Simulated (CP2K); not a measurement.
**LiH (SMILES [LiH]): GFN1-xTB**

Aim: the energy change on altering one bond length of LiH at GFN1-xTB, from 2 runs. 

Program for the calculation: CP2K 2026.2.

3 further runs of the same task are left out: 1 that didn't finish, 2 set aside as unsound or not needed.

## (1) The molecule

The species is LiH (2 atoms), meant as a singlet with charge 0. As SMILES, `[LiH]`. Geometry: the measured bond length.

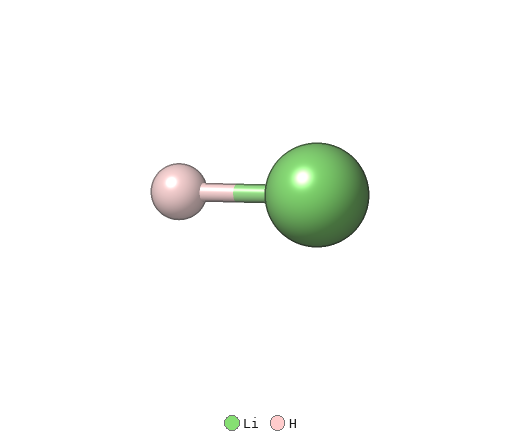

Viewed from a chosen angle; lithium green, hydrogen pink.

## (2) A single-point energy at GFN1-xTB

File gas.inp:

```
&GLOBAL
  PROJECT gas
  RUN_TYPE ENERGY
  PRINT_LEVEL MEDIUM
&END

&FORCE_EVAL
  METHOD QUICKSTEP
  &DFT
    CHARGE 0
    MULTIPLICITY 1
    &QS
      METHOD XTB
      EPS_DEFAULT 1.0E-10
      &XTB
        GFN_TYPE 1
        CHECK_ATOMIC_CHARGES F
      &END
    &END
    &POISSON
      PERIODIC NONE
      POISSON_SOLVER ANALYTIC
    &END
    &SCF
      SCF_GUESS ATOMIC
      EPS_SCF 1.0E-06
      MAX_SCF 80
      ADDED_MOS 4
      &DIAGONALIZATION
        ALGORITHM STANDARD
      &END
      &MIXING
        METHOD BROYDEN_MIXING
        ALPHA 0.4
        NBUFFER 8
      &END
      &SMEAR ON
        METHOD FERMI_DIRAC
        ELECTRONIC_TEMPERATURE [K] 300
      &END
    &END
    # extra output
    &PRINT
      &MOMENTS
        PERIODIC F
        REFERENCE COM
        MAX_MOMENT 1
      &END
      &MO ON
        ENERGIES T
        OCCUPATION_NUMBERS T
        NDIGITS 6
        &EACH
          QS_SCF 0
        &END
        ADD_LAST NUMERIC
      &END
      &HIRSHFELD OFF
      &END
    &END
  &END
  # atoms, cell and kinds
  &SUBSYS
    # vacuum box
    &CELL
      ABC [angstrom] 8 8 9.6
      PERIODIC NONE
    &END
    &COORD
      Li     0.000000     0.000000     0.000000
      H      0.000000     0.000000     1.595700
    &END
    &TOPOLOGY
      &CENTER_COORDINATES
      &END
    &END
  &END
&END
```

On the command line:

```sh
$ OMP_NUM_THREADS=1 cp2k.psmp gas.inp > gas.out
```

Standard output, cut to the lines that bear on the results:

```text
CP2K| version string:                                       CP2K version 2026.2
[...]
 GLOBAL| Method name                                                        CP2K
[...]
 GLOBAL| Run type                                                         ENERGY
[...]
                             - Atoms:                                          2
[...]
                             - Spherical basis functions:                      6
[...]
 Number of electrons:                                                          2
[...]
     1 NoMix/Diag. 0.40E+00    0.0     0.40871496        -0.8695532929 -8.70E-01
[...]
     9 Broy./Diag. 0.40E+00    0.0     0.00000028        -0.8814312169 -2.14E-06
  *** SCF run converged in     9 steps ***
[...]
  Fermi energy:                                                -0.27999483944217
[...]
 TB_DIPOLE| Moment [Debye]          0.00000000       0.00000000      -2.11608633
 TB_DIPOLE| Derivative [a.u.]       0.00000000       0.00000000       0.00000000
[...]
 ENERGY| Total FORCE_EVAL ( QS ) energy [hartree]             -0.881431216885583
[...]
```

Run time: 0.34 s. Hardware: 1 thread of Arm Neoverse V1, shared host.

## (3) The distorted shape at the same level

File qs.inp:

```
&FORCE_EVAL
    METHOD QS
    &DFT
        &QS
            METHOD XTB
            EPS_DEFAULT 1.0E-10
            &XTB
                GFN_TYPE 1
                CHECK_ATOMIC_CHARGES F
            &END XTB
        &END QS
        &POISSON
            PERIODIC NONE
            POISSON_SOLVER ANALYTIC
        &END POISSON
        &SCF
            SCF_GUESS ATOMIC
            EPS_SCF 1.0E-06
            MAX_SCF 80
            ADDED_MOS 4
            &DIAGONALIZATION
                ALGORITHM STANDARD
            &END DIAGONALIZATION
            &MIXING
                METHOD BROYDEN_MIXING
                ALPHA 0.4
                NBUFFER 8
            &END MIXING
            &SMEAR ON
                METHOD FERMI_DIRAC
                ELECTRONIC_TEMPERATURE [K] 300
            &END SMEAR
        &END SCF
        &PRINT
            &MOMENTS
                PERIODIC F
                REFERENCE COM
                MAX_MOMENT 1
            &END MOMENTS
            &MO ON
                ENERGIES T
                OCCUPATION_NUMBERS T
                NDIGITS 6
                &EACH
                    QS_SCF 0
                &END EACH
                ADD_LAST NUMERIC
            &END MO
            &HIRSHFELD OFF
            &END HIRSHFELD
        &END PRINT
    &END DFT
    &SUBSYS
        &CELL
            ABC 8 8 10.9
            PERIODIC NONE
        &END CELL
        &COORD
            Li     0.000000     0.000000    -1.276600
            H      0.000000     0.000000     1.595700
        &END COORD
        &TOPOLOGY
            &CENTER_COORDINATES
            &END CENTER_COORDINATES
        &END TOPOLOGY
    &END SUBSYS
&END FORCE_EVAL

&GLOBAL
    PROJECT_NAME qs
    RUN_TYPE ENERGY
    PRINT_LEVEL MEDIUM
&END GLOBAL
```

On the command line:

```sh
$ OMP_NUM_THREADS=1 cp2k.psmp -i qs.inp -o qs.out
```

Standard output, cut to the lines that bear on the results:

```text
CP2K| version string:                                       CP2K version 2026.2
[...]
 GLOBAL| Method name                                                        CP2K
[...]
 GLOBAL| Run type                                                         ENERGY
[...]
                             - Atoms:                                          2
[...]
                             - Spherical basis functions:                      6
[...]
 Number of electrons:                                                          2
[...]
     1 NoMix/Diag. 0.40E+00    0.0     1.69058345        -0.7571515615 -7.57E-01
[...]
    12 Broy./Diag. 0.40E+00    0.0     0.00000019        -0.8080635000  6.62E-07
  *** SCF run converged in    12 steps ***
[...]
  Fermi energy:                                                -0.31838966683247
[...]
 TB_DIPOLE| Moment [Debye]          0.00000000       0.00000000      -4.12454440
 TB_DIPOLE| Derivative [a.u.]       0.00000000       0.00000000       0.00000000
[...]
 ENERGY| Total FORCE_EVAL ( QS ) energy [hartree]             -0.808063500015694
[...]
```

Wall time 0.34 s (1 thread of Arm Neoverse V1, shared host).

## (4) What came out

At GFN1-xTB:

| quantity | value |
| --- | --- |
| first shape: total energy | -0.88143 Eh |
| first shape: dipole moment (from atomic charges alone) | 2.12 D |
| first shape: HOMO energy | -11.05 eV |
| first shape: LUMO energy | -6.67 eV |
| first shape: HOMO–LUMO gap | 4.38 eV |
| first shape: dispersion energy | -0.22 kJ/mol |
| distorted shape: total energy | -0.80806 Eh |
| distorted shape: dipole moment (from atomic charges alone) | 4.12 D |
| distorted shape: HOMO energy | -9.84 eV |
| distorted shape: LUMO energy | -7.71 eV |
| distorted shape: HOMO–LUMO gap | 2.13 eV |
| distorted shape: dispersion energy | -0.92 kJ/mol |
| energy change with the Li1–H2 bond stretched from 1.596 to 2.872 Å | 1.996 eV |

What this shows: One bond (distorted shape) is far stretched, which a spin-restricted single reference describes badly. With the Li1–H2 bond stretched from 1.596 to 2.872 Å the energy rises by 2.00 eV (46 kcal/mol). The first shape isn't relaxed at this level, so the change isn't measured from a minimum. A restricted reference can't describe the breaking bond well at this length. The dipole (first shape) comes from point charges on the atoms alone, without atomic dipoles, so it is partial. The dipole (distorted shape) comes from point charges on the atoms alone, without atomic dipoles, so it is partial.
